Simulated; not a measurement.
# TeMoS (2H monolayer): the gap up the ladder of methods, part 2 of 2

What gap does each level of theory give for TeMoS (2H monolayer), and in what time?

Density functionals, hybrids and G0W0, plane waves, PAW. Known limits of the many-body steps: finite bands, screening cutoff and k mesh; no spin-orbit coupling in G0W0.

So far. Step 3 (LDA+SOC on the 6×6×1 mesh): Over mesh and listed points the gap is 1.165 eV, from k = (0.050, 0.000, 0.000) to k = (0.200, 0.200, 0.000). The least direct gap found is 1.465 eV, at k = (0.333, 0.333, 0.000). On the 6×6×1 mesh alone the same run gives 1.199 eV, so that mesh misses an edge of LDA+SOC: 1.199 − 1.165 = +0.034 eV.

**5. G0W0@LDA, 6×6×1 mesh, 414 empty bands, screening to 75 eV, PAW set soft_1 files**

G0W0 replaces the xc potential by a self-energy built once from the orbitals of the start. Levels are corrected in the window of bands that the input names, at points of the mesh.

This step: G0W0 on LDA, plane waves, PAW; PAW set soft_1.

Contents of input.yaml:

```yaml
crystal:
  lattice:
    - [3.2925139257, 0.0, 0.0]
    - [-1.6462569628, 2.851400702, 0.0]
    - [0.0, 0.0, 29.9]
  atoms:
    - { symbol: Mo, position: [0.3333333333, 0.6666666667, 0.5071447089] }
    - { symbol: S, position: [0.6666666667, 0.3333333333, 0.5560503615] }
    - { symbol: Te, position: [0.6666666667, 0.3333333333, 0.4439496385] }
  periodic: [true, true, false]
kpoints:
  mp_grid: { grid: [6, 6, 1] }
hamiltonian:
  xc: lda
  pseudopotentials: { kind: paw, paw: { folder: soft_1 }, xc_functional: pbe }
scf:
  occupations: { method: fixed }
  convergence: { dr2_threshold: 1.0e-10 }
gw:
  n_empty_bands: 414
  ecut_chi: 75.0
  qp_bands: [v2, c2]
  qp_kpoints: band_edges
  screening: { model: contour_deformation }
```

Command:

```bash
$ dft run input.yaml --threads 4 --pin off --max-ram 17510MiB --backend cpu --events-out ev --progress --plain --runs-dir out
```

Numbers of over 12 decimals in the logs are rounded to 6 here.

The program printed:

```text
[...]
Crystal: 3 atoms, lattice volume = 280.709 Å³
Basis set: ecut = 420 eV, 5583 PW (Γ)
Bands: 22, of which v1, the nominal top of the filled ones, is band 18 counted from 1 (17 counted from 0)
Symmetry: 6 space group operations
[...]
k-points: 7 of 36 (time reversal used)
[...]
1    20     -2.8684   -13.4296    -4.1969   -18.4071  0.7048    -2.0633    -2.0878  root
[...]
6    17     -7.4980   -19.0781     2.2023   -16.8125  0.6924    -7.5616    -7.5614  root
     6    18     -5.7697   -18.3761     0.3702   -18.2429  0.7100    -5.5339    -5.5326  root
     6    19     -4.1912   -15.5984    -3.8272   -20.2770  0.7022    -3.3115    -3.3398  root
     6    20     -3.2019   -13.3605    -4.0162   -18.1537  0.7125    -2.3980    -2.4249  root
[key lines of the parts left out:]
SCF converged after 15 iterations
Free energy (F): -12541.274643 eV
Fermi energy:    -5.414084 eV
```

It took 2.6 min on 4 threads of Arm Neoverse V2, shared host; peak memory 3.7 GiB; 9.9 min of CPU time.

This step gave:

- bands summed: 432
- plane waves in the screening matrix: 421
- G0W0 gap over the corrected points: 1.904 eV
- k of the valence top: 0, 0, 0
- k of the conduction bottom: 0.1667, 0.1667, 0
- starting gap on the mesh: 1.223 eV
- Z at the valence top: 0.7080
- Z at the conduction bottom: 0.7226
- least direct G0W0 gap over the corrected points: 2.193 eV

Over all 7 irreducible mesh points the G0W0 gap is 1.904 eV, from k = Γ to k = (0.167, 0.167, 0.000). The LDA gap of this run on the mesh is 1.223 eV. Other states bound it: the two that bound the G0W0 gap lie 1.229 eV apart in LDA, so state for state the correction is 1.904 − 1.229 = +0.675 eV, while gap against gap it is 1.904 − 1.223 = +0.681 eV.

**6. All levels together**

Each gap is the least one over the points named; times are wall times on shared hosts, not benchmarks. A G0W0 time includes the run's own self-consistent start. Runs with listed points see these and the mesh alone, so an edge that moves elsewhere is missed. Rows marked * are further runs, not shown as steps, whose inputs differ from the G0W0 step on the same start in the columns given; solver thresholds can differ too.

```
    level   mesh       files, cutoff  bands summed, screening                         points  gap (eV)            valence top      conduction bottom  least direct gap (eV)     time
      LDA  6×6×1  soft_1 PAW, 420 eV                        -                  mesh and path     1.191  (0.050, 0.000, 0.000)  (0.200, 0.200, 0.000)                  1.579    3.3 s
  LDA+SOC  6×6×1  soft_1 PAW, 420 eV                        -         mesh and listed points     1.165  (0.050, 0.000, 0.000)  (0.200, 0.200, 0.000)                  1.465    9.9 s
    HSE06  6×6×1  soft_1 PAW, 420 eV                        -         mesh and listed points     1.708                      Γ  (0.200, 0.200, 0.000)                  2.059     56 s
G0W0@LDA*  6×6×1  soft_1 PAW, 420 eV               185, 41 eV  all 7 irreducible mesh points     1.894                      Γ  (0.167, 0.167, 0.000)                  2.189     33 s
 G0W0@LDA  6×6×1  soft_1 PAW, 420 eV               432, 75 eV  all 7 irreducible mesh points     1.904                      Γ  (0.167, 0.167, 0.000)                  2.193  2.6 min
```

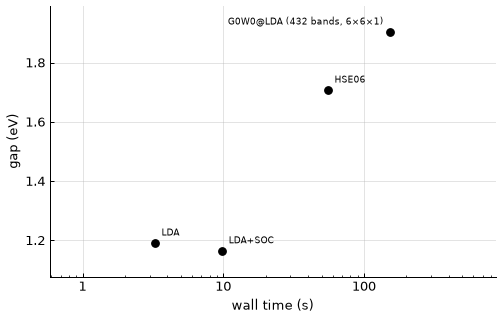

Gap against wall time for the runs shown as steps.

**7. Summary of results**

| Item | Value |
| --- | --- |
| LDA, over mesh and path | 1.191 eV |
| LDA+SOC, over mesh and listed points | 1.165 eV |
| HSE06, over mesh and listed points | 1.708 eV |
| G0W0@LDA (432 bands, 6×6×1), over all 7 irreducible mesh points | 1.904 eV |
| known limits | finite bands, screening cutoff and k mesh; no spin-orbit coupling in G0W0 |

In words: The rows run from 1.165 eV (LDA+SOC) to 1.904 eV (G0W0@LDA (432 bands, 6×6×1)). They differ in bands and screening cutoff of G0W0 and the points over which the gap was sought as well as in level, so only pairs that share these are like for like. LDA+SOC against LDA: 1.165 − 1.191 = −0.026 eV, with the same mesh, set of files (read in its fully relativistic form for the spin-orbit run) and cutoff, and both edges at the same k points. The spin-orbit run sees mesh and listed points alone, so its gap is an upper bound: the coupling can move an edge off these points, the more so as this crystal has no centre of inversion, and the change over the zone, its sign included where it is small, is not known. G0W0@LDA (432 bands, 6×6×1) moves the gap of its own start on the mesh by 1.904 − 1.223 = +0.681 eV, with other states at the edges (they lie 1.229 eV apart at the start). Over mesh and path, LDA puts the valence top at k = (0.050, 0.000, 0.000) and conduction bottom at k = (0.200, 0.200, 0.000), where no G0W0 correction was computed. The G0W0 gap over the whole zone is therefore not known from this run; at its settings it can only be equal to or under the 1.904 eV found, and no correction is carried over from another point. For the start itself the gap is 1.191 eV over mesh and path and 1.223 eV on the mesh of the G0W0 run. What spin-orbit coupling does to the G0W0 levels was not computed, so no sum with the G0W0 gap is formed. For G0W0@LDA: from 185 bands and 41 eV to 432 bands and 75 eV the gap moves by 1.904 − 1.894 = +0.010 eV; bands and screening cutoff rise together, so their parts are not told apart. Two runs can't test a law of convergence, so the limit is not known. The G0W0 runs are scalar-relativistic. No pair of G0W0 runs that differ in the mesh alone is shown (6×6×1 is a supercell whose nearest images lie 20 Å apart), so the error from the mesh is not known here. G0W0 is shown with one set of atomic data (soft_1 PAW), so the error from the files is not known here.

[Paths, hosts, dates, memory and timing lines, banners, echoed tables and standing remarks are left out of the program output.]

[Logs are printed without paths, hosts, clocks, repeated set-up lines and the standing remarks that a program may print on its own settings, such as how far it seeks lower states.]

[Runs of the session that timed out or met a known fault of the program may be left out.]

[Cells called generated may have been cut or substituted from an entry of the Crystallography Open Database or the Materials Project.]

[Hosts, paths, dates, database ids (printed as entryN), source tags and the programs' standing remarks are cut or masked in the printed files.]
